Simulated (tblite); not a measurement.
Run report: C$_{2}$H$_{8}$N$_{2}$OSi, geometry relaxation

The run: geometry relaxation of C$_{2}$H$_{8}$N$_{2}$OSi, SMILES C=N[Si@H](N)OC. Method and program: GFN2-xTB geometry optimisation, gas phase (tblite 0.8.0).

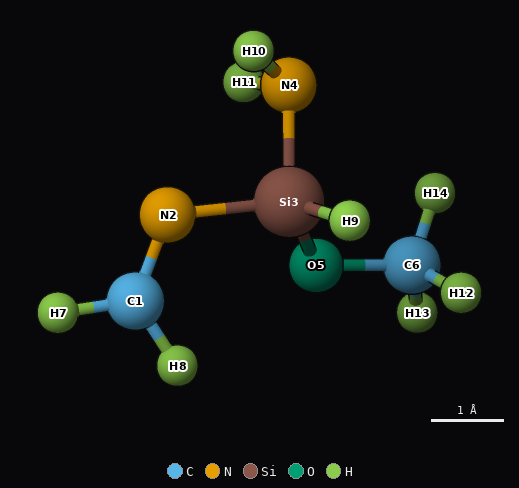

*The structure as given in the input (ball-and-stick view, seen at a tilt; atoms are numbered from 1 in the order of the input).*

Input file:
```
{"job": {"xc": "GFN2-xTB", "basis": "xTB", "kind": "relax"}, "charge": 0, "multiplicity": 1}
C     -2.463000    -0.332800    -0.207900
N     -1.747300     0.712400     0.000900
Si    -0.113400     0.412200     0.506800
N      0.571800     1.882000     0.031500
O      0.523100    -0.760500    -0.443800
C      1.856700    -1.165400    -0.215600
H     -3.517000    -0.186800    -0.530500
H     -2.134400    -1.376000    -0.098500
H      0.007200     0.161900     1.949000
H     -0.032400     2.591100     0.441400
H      0.397400     1.937100    -0.961300
H      1.981600    -1.564200     0.803400
H      2.097500    -1.966300    -0.906800
H      2.571500    -0.345200    -0.390600
```

The first line tells a small driver script what to run in tblite; the rest is the geometry in Å.

Launched with:
```bash
OMP_NUM_THREADS=1 python <driver script> task.json out
```

The program's output:
```
step      E/eV     max force
  0    -544.60591    3.343
  1    -544.71306    3.070
  2    -544.78682    0.719
  3    -544.83349    0.718
  4    -544.89674    1.073
  5    -544.94544    1.044
  6    -544.99641    0.752
  7    -545.03426    0.545
  8    -545.06918    0.527
  9    -545.09199    0.447
 10    -545.10435    0.242
 11    -545.11069    0.244
 12    -545.11709    0.275
 13    -545.12633    0.373
 14    -545.13554    0.305
 15    -545.14175    0.194
 16    -545.14560    0.153
 17    -545.14859    0.130
 18    -545.15073    0.127
 19    -545.15230    0.118
 20    -545.15363    0.113
 21    -545.15487    0.096
 22    -545.15609    0.095
 23    -545.15731    0.091
 24    -545.15871    0.101
 25    -545.16035    0.102
 26    -545.16188    0.110
 27    -545.16300    0.077
 28    -545.16391    0.086
 29    -545.16502    0.103
 30    -545.16665    0.109
 31    -545.16831    0.090
 32    -545.16937    0.089
 33    -545.17009    0.090
 34    -545.17078    0.080
 35    -545.17142    0.068
 36    -545.17198    0.062
 37    -545.17247    0.064
 38    -545.17301    0.072
 39    -545.17365    0.072
 40    -545.17433    0.070
 41    -545.17499    0.066
 42    -545.17572    0.078
 43    -545.17664    0.088
 44    -545.17764    0.093
 45    -545.17877    0.086
 46    -545.17989    0.083
 47    -545.18088    0.070
 48    -545.18167    0.066
 49    -545.18235    0.070
 50    -545.18273    0.054
 51    -545.18298    0.048
 52    -545.18315    0.033
 53    -545.18315    0.033
 54    -545.18321    0.031
 55    -545.18338    0.043
 56    -545.18355    0.039
 57    -545.18377    0.047
 58    -545.18403    0.046
 59    -545.18428    0.046
 60    -545.18455    0.045
 61    -545.18482    0.040
 62    -545.18503    0.031
 63    -545.18517    0.028
 64    -545.18530    0.028
 65    -545.18545    0.035
 66    -545.18563    0.037
 67    -545.18580    0.046
 68    -545.18595    0.049
 69    -545.18608    0.041
 70    -545.18619    0.029
 71    -545.18629    0.031
 72    -545.18638    0.023
 73    -545.18645    0.030
 74    -545.18653    0.029
 75    -545.18662    0.024
 76    -545.18670    0.028
 77    -545.18678    0.024
 78    -545.18686    0.021
 79    -545.18691    0.019
 80    -545.18695    0.017
 81    -545.18699    0.019
 82    -545.18704    0.025
 83    -545.18710    0.027
 84    -545.18716    0.024
 85    -545.18722    0.022
 86    -545.18731    0.028
 87    -545.18742    0.032
 88    -545.18753    0.024
 89    -545.18761    0.019
 90    -545.18765    0.017
 91    -545.18770    0.019
 92    -545.18774    0.014
 93    -545.18777    0.012
 94    -545.18778    0.010
 95    -545.18779    0.010
 96    -545.18781    0.013
 97    -545.18783    0.011
 98    -545.18785    0.010
 99    -545.18786    0.008
100    -545.18787    0.008
101    -545.18788    0.009
102    -545.18789    0.009
103    -545.18790    0.010
104    -545.18790    0.008
105    -545.18792    0.011
106    -545.18793    0.010
107    -545.18795    0.008
108    -545.18795    0.008
109    -545.18796    0.004
110    -545.18796    0.004
```

Trajectory as extended XYZ (Å, eV, eV/Å), 12 frames, from step=0 to step=110:
```
14
Properties=species:S:1:pos:R:3:forces:R:3 step=0 energy=-544.60591
C    -2.4630   -0.3328   -0.2079   -0.2850   1.6420  -0.0860
N    -1.7473    0.7124    0.0009   -1.5220  -2.9750  -0.0780
Si   -0.1134    0.4122    0.5068   -0.0750  -1.0110   0.4300
N     0.5718    1.8820    0.0315    0.2780   1.5510   0.0370
O     0.5231   -0.7605   -0.4438    0.4380  -0.1380   0.5840
C     1.8567   -1.1654   -0.2156    0.0950  -0.1010  -0.0080
H    -3.5170   -0.1868   -0.5305    0.6820  -0.1280   0.1370
H    -2.1344   -1.3760   -0.0985   -0.0790   0.4210  -0.0270
H     0.0072    0.1619    1.9490    0.0410  -0.0020  -0.2590
H    -0.0324    2.5911    0.4414    0.5420   0.3390  -0.1220
H     0.3974    1.9371   -0.9613    0.3610   0.3970  -0.3580
H     1.9816   -1.5642    0.8034   -0.0230   0.2870  -0.2260
H     2.0975   -1.9663   -0.9068   -0.1010  -0.1420  -0.2310
H     2.5715   -0.3452   -0.3906   -0.3510  -0.1390   0.2050
14
Properties=species:S:1:pos:R:3:forces:R:3 step=10 energy=-545.10435
C    -2.5769   -0.4407   -0.2181   -0.0350  -0.1280  -0.0380
N    -1.8192    0.4989    0.0969    0.0710  -0.1840  -0.0630
Si   -0.1308    0.4490    0.5087   -0.0100   0.0900  -0.0310
N     0.5324    1.9785    0.0146    0.0480  -0.1490   0.0150
O     0.5386   -0.7926   -0.3222    0.0940   0.1330   0.0790
C     1.8749   -1.1991   -0.2040    0.0200   0.0350  -0.0140
H    -3.5789   -0.1983   -0.5598   -0.1260  -0.0710   0.0540
H    -2.3156   -1.5092   -0.1886   -0.0330   0.2060  -0.0620
H     0.0562    0.1958    1.9361    0.0350   0.2390  -0.0200
H     0.1399    2.8109    0.4254   -0.0070  -0.0940   0.1330
H     0.5857    2.1392   -0.9821    0.0720  -0.1070   0.0170
H     2.0769   -1.5915    0.7990   -0.0530   0.0170  -0.0900
H     2.0650   -1.9808   -0.9428   -0.0700   0.0320   0.0330
H     2.5513   -0.3607   -0.3852   -0.0070  -0.0180  -0.0110
14
Properties=species:S:1:pos:R:3:forces:R:3 step=20 energy=-545.15363
C    -2.6134   -0.4816   -0.2372    0.0310   0.0730   0.0330
N    -1.8365    0.4431    0.0770    0.0380  -0.0540   0.0350
Si   -0.1514    0.4571    0.5068    0.0210   0.0240   0.0100
N     0.5603    1.9591    0.0312   -0.0160   0.0240  -0.0170
O     0.5527   -0.7693   -0.3032   -0.0260   0.0160   0.0490
C     1.8830   -1.1887   -0.2109   -0.0390   0.0080  -0.0030
H    -3.6358   -0.2315   -0.5130   -0.0370  -0.0160   0.0140
H    -2.3598   -1.5445   -0.2590    0.0460  -0.0190  -0.0360
H     0.0610    0.3628    1.9510   -0.0950   0.0050  -0.0610
H     0.1878    2.7893    0.4647    0.0340  -0.0290  -0.0200
H     0.6593    2.1280   -0.9594    0.0220  -0.0060   0.0270
H     2.0863   -1.5898    0.7853    0.0150  -0.0300  -0.0250
H     2.0302   -1.9696   -0.9584    0.0510  -0.0030   0.0200
H     2.5756   -0.3649   -0.3970   -0.0440   0.0070  -0.0280
14
Properties=species:S:1:pos:R:3:forces:R:3 step=30 energy=-545.16665
C    -2.6096   -0.4926   -0.2355   -0.0100   0.1080   0.0150
N    -1.8477    0.4366    0.0984    0.0070  -0.0030   0.0040
Si   -0.1625    0.4637    0.5040    0.0470   0.0000   0.0470
N     0.5859    1.9451    0.0241   -0.0230   0.0550  -0.0050
O     0.5406   -0.7896   -0.2639   -0.0680  -0.0080   0.0460
C     1.8796   -1.1876   -0.2152   -0.0570   0.0180   0.0090
H    -3.6517   -0.2612   -0.4386   -0.0830  -0.0230  -0.0110
H    -2.3196   -1.5382   -0.3427    0.0520  -0.0830  -0.0450
H    -0.0483    0.4279    1.9621    0.0220  -0.0320  -0.0640
H     0.2311    2.7804    0.4641    0.0490  -0.0400  -0.0670
H     0.7170    2.1209   -0.9620   -0.0150  -0.0290   0.0600
H     2.1141   -1.5992    0.7688    0.0470   0.0270   0.0210
H     2.0305   -1.9632   -0.9678   -0.0150   0.0250  -0.0270
H     2.5399   -0.3433   -0.4181    0.0450  -0.0160   0.0160
14
Properties=species:S:1:pos:R:3:forces:R:3 step=40 energy=-545.17433
C    -2.6101   -0.4928   -0.2451    0.0130   0.0460   0.0070
N    -1.8724    0.4430    0.1247    0.0160  -0.0220   0.0390
Si   -0.1828    0.4730    0.5167    0.0440  -0.0230   0.0500
N     0.6077    1.9265    0.0220   -0.0240   0.0240  -0.0300
O     0.5197   -0.8096   -0.1992   -0.0360  -0.0010  -0.0290
C     1.8681   -1.1767   -0.2083   -0.0280   0.0170  -0.0050
H    -3.6733   -0.3073   -0.3771   -0.0310   0.0160  -0.0300
H    -2.2709   -1.5100   -0.4514    0.0160  -0.0490  -0.0290
H    -0.0885    0.4469    1.9718    0.0150   0.0080   0.0340
H     0.2831    2.7852    0.4377    0.0150  -0.0430  -0.0400
H     0.7514    2.0704   -0.9666   -0.0030   0.0070   0.0140
H     2.1556   -1.5929    0.7604    0.0020   0.0050  -0.0030
H     2.0032   -1.9354   -0.9813   -0.0020  -0.0080   0.0090
H     2.5084   -0.3206   -0.4265    0.0020   0.0220   0.0130
14
Properties=species:S:1:pos:R:3:forces:R:3 step=50 energy=-545.18273
C    -2.5925   -0.4854   -0.2626    0.0200   0.0460   0.0210
N    -1.8870    0.4185    0.2305   -0.0090   0.0040   0.0190
Si   -0.1889    0.4645    0.5774    0.0120  -0.0210  -0.0130
N     0.6071    1.8864    0.0048    0.0000   0.0070  -0.0030
O     0.4833   -0.8243   -0.1586    0.0130  -0.0230   0.0090
C     1.8401   -1.1531   -0.2042    0.0230  -0.0050   0.0040
H    -3.6611   -0.3168   -0.3762   -0.0160  -0.0050  -0.0200
H    -2.2162   -1.4563   -0.5950   -0.0070  -0.0130  -0.0170
H    -0.0475    0.4622    2.0289    0.0050   0.0140  -0.0110
H     0.3183    2.7744    0.3792   -0.0230  -0.0080   0.0010
H     0.7488    1.9734   -0.9905   -0.0160   0.0130   0.0020
H     2.1616   -1.5661    0.7545    0.0110  -0.0130   0.0130
H     1.9838   -1.9025   -0.9842   -0.0190  -0.0030  -0.0030
H     2.4494   -0.2754   -0.4261    0.0080   0.0060  -0.0040
14
Properties=species:S:1:pos:R:3:forces:R:3 step=60 energy=-545.18455
C    -2.5935   -0.4749   -0.2646   -0.0040  -0.0110   0.0000
N    -1.8861    0.4211    0.2392    0.0250   0.0110   0.0110
Si   -0.1849    0.4585    0.5764    0.0080  -0.0190   0.0050
N     0.5992    1.8863    0.0018   -0.0020   0.0050  -0.0060
O     0.4905   -0.8344   -0.1496    0.0270  -0.0040   0.0320
C     1.8491   -1.1605   -0.2007    0.0050  -0.0140  -0.0040
H    -3.6621   -0.3048   -0.3849    0.0170   0.0090   0.0000
H    -2.2178   -1.4451   -0.6009   -0.0180  -0.0070  -0.0220
H    -0.0339    0.4725    2.0261   -0.0040  -0.0040   0.0080
H     0.2910    2.7648    0.3815   -0.0160   0.0350   0.0240
H     0.7276    1.9863   -0.9934   -0.0060  -0.0110  -0.0350
H     2.1795   -1.5787    0.7542   -0.0250   0.0270  -0.0030
H     1.9851   -1.9109   -0.9814    0.0040   0.0150  -0.0140
H     2.4558   -0.2807   -0.4258   -0.0100  -0.0320   0.0020
14
Properties=species:S:1:pos:R:3:forces:R:3 step=70 energy=-545.18619
C    -2.5897   -0.4667   -0.2710   -0.0080  -0.0040   0.0040
N    -1.8722    0.4113    0.2487   -0.0220   0.0110   0.0160
Si   -0.1738    0.4547    0.5846    0.0010  -0.0070  -0.0040
N     0.5827    1.8922   -0.0054    0.0120   0.0100   0.0000
O     0.5028   -0.8446   -0.1262    0.0240   0.0080  -0.0060
C     1.8594   -1.1725   -0.1963    0.0110  -0.0020  -0.0040
H    -3.6562   -0.2805   -0.3813   -0.0070  -0.0030  -0.0090
H    -2.2291   -1.4344   -0.6309    0.0000   0.0000  -0.0130
H    -0.0297    0.4834    2.0344    0.0110  -0.0030   0.0110
H     0.2626    2.7647    0.3803    0.0000   0.0100   0.0090
H     0.6930    1.9963   -1.0028   -0.0080  -0.0220  -0.0130
H     2.1983   -1.5910    0.7552   -0.0040   0.0100  -0.0120
H     1.9859   -1.9191   -0.9826   -0.0050  -0.0020   0.0100
H     2.4652   -0.2945   -0.4289   -0.0040  -0.0080   0.0120
14
Properties=species:S:1:pos:R:3:forces:R:3 step=80 energy=-545.18695
C    -2.5913   -0.4601   -0.2745    0.0030  -0.0030   0.0010
N    -1.8725    0.4030    0.2679   -0.0090   0.0060   0.0030
Si   -0.1714    0.4529    0.5935    0.0010  -0.0020  -0.0020
N     0.5727    1.8927   -0.0087   -0.0020   0.0010  -0.0080
O     0.5127   -0.8396   -0.1217   -0.0010  -0.0070  -0.0070
C     1.8670   -1.1753   -0.1934    0.0040  -0.0020  -0.0020
H    -3.6577   -0.2706   -0.3842    0.0010   0.0080   0.0100
H    -2.2337   -1.4197   -0.6583    0.0130  -0.0010  -0.0110
H    -0.0161    0.4843    2.0418    0.0030  -0.0020   0.0100
H     0.2548    2.7677    0.3742   -0.0010  -0.0060   0.0030
H     0.6634    1.9860   -1.0093    0.0020   0.0010  -0.0070
H     2.2061   -1.5943    0.7572   -0.0070   0.0030   0.0050
H     1.9858   -1.9245   -0.9780    0.0030  -0.0070   0.0000
H     2.4795   -0.3031   -0.4286   -0.0110   0.0120   0.0040
14
Properties=species:S:1:pos:R:3:forces:R:3 step=90 energy=-545.18765
C    -2.5868   -0.4490   -0.2772   -0.0040  -0.0060   0.0000
N    -1.8721    0.3957    0.2986   -0.0070   0.0030  -0.0030
Si   -0.1671    0.4453    0.5993   -0.0060   0.0030  -0.0030
N     0.5608    1.8858   -0.0209    0.0140   0.0010   0.0080
O     0.5120   -0.8448   -0.1259   -0.0020  -0.0070   0.0060
C     1.8679   -1.1763   -0.1883    0.0070  -0.0040   0.0030
H    -3.6551   -0.2635   -0.3719   -0.0030  -0.0010   0.0070
H    -2.2215   -1.3873   -0.7039   -0.0010  -0.0040  -0.0110
H     0.0048    0.4784    2.0460    0.0070  -0.0020  -0.0020
H     0.2473    2.7592    0.3688    0.0030   0.0040  -0.0110
H     0.6334    1.9766   -1.0234   -0.0040   0.0080   0.0070
H     2.2028   -1.5879    0.7667   -0.0010   0.0000   0.0170
H     1.9958   -1.9305   -0.9662   -0.0060  -0.0030  -0.0120
H     2.4770   -0.3021   -0.4238    0.0000   0.0080  -0.0050
14
Properties=species:S:1:pos:R:3:forces:R:3 step=100 energy=-545.18787
C    -2.5873   -0.4482   -0.2791    0.0010   0.0000   0.0020
N    -1.8731    0.3931    0.3025    0.0020  -0.0010   0.0050
Si   -0.1669    0.4450    0.5988   -0.0030   0.0010   0.0010
N     0.5627    1.8851   -0.0221   -0.0030  -0.0020   0.0000
O     0.5108   -0.8474   -0.1238   -0.0040   0.0010  -0.0030
C     1.8674   -1.1764   -0.1855    0.0020  -0.0010   0.0000
H    -3.6575   -0.2672   -0.3622    0.0030  -0.0030   0.0010
H    -2.2199   -1.3784   -0.7221   -0.0040   0.0010  -0.0030
H     0.0138    0.4758    2.0446   -0.0060   0.0040  -0.0040
H     0.2488    2.7590    0.3664    0.0030   0.0010   0.0010
H     0.6281    1.9760   -1.0251    0.0030   0.0030   0.0000
H     2.2022   -1.5845    0.7711    0.0040  -0.0020   0.0070
H     1.9962   -1.9315   -0.9625   -0.0010  -0.0060  -0.0050
H     2.4740   -0.3010   -0.4233    0.0040   0.0050  -0.0030
14
Properties=species:S:1:pos:R:3:forces:R:3 step=110 energy=-545.18796
C    -2.5889   -0.4492   -0.2792    0.0010   0.0000  -0.0010
N    -1.8744    0.3886    0.3069    0.0020   0.0020  -0.0010
Si   -0.1675    0.4451    0.5975   -0.0020   0.0020   0.0020
N     0.5621    1.8850   -0.0231    0.0020  -0.0010   0.0010
O     0.5115   -0.8474   -0.1237   -0.0020   0.0020  -0.0010
C     1.8682   -1.1768   -0.1848    0.0000   0.0000   0.0000
H    -3.6603   -0.2717   -0.3543    0.0020  -0.0010   0.0020
H    -2.2211   -1.3733   -0.7346   -0.0020   0.0000   0.0000
H     0.0112    0.4796    2.0433   -0.0020   0.0000   0.0000
H     0.2535    2.7597    0.3678   -0.0010  -0.0020   0.0000
H     0.6305    1.9783   -1.0257   -0.0010  -0.0010   0.0000
H     2.2036   -1.5821    0.7730    0.0000   0.0000   0.0020
H     1.9962   -1.9344   -0.9598    0.0010  -0.0020  -0.0010
H     2.4748   -0.3020   -0.4255    0.0020   0.0010  -0.0030
```

Key numbers:

| quantity | value |
| --- | --- |
| outcome | converged |
| total energy | −545.1880 eV |
| hardware | 1 CPU thread, shared host |
| wall time | 0.54 s |
| peak memory | 0.84 GiB |

Hardware: one thread of Arm Neoverse V1. The machine was shared with other jobs.
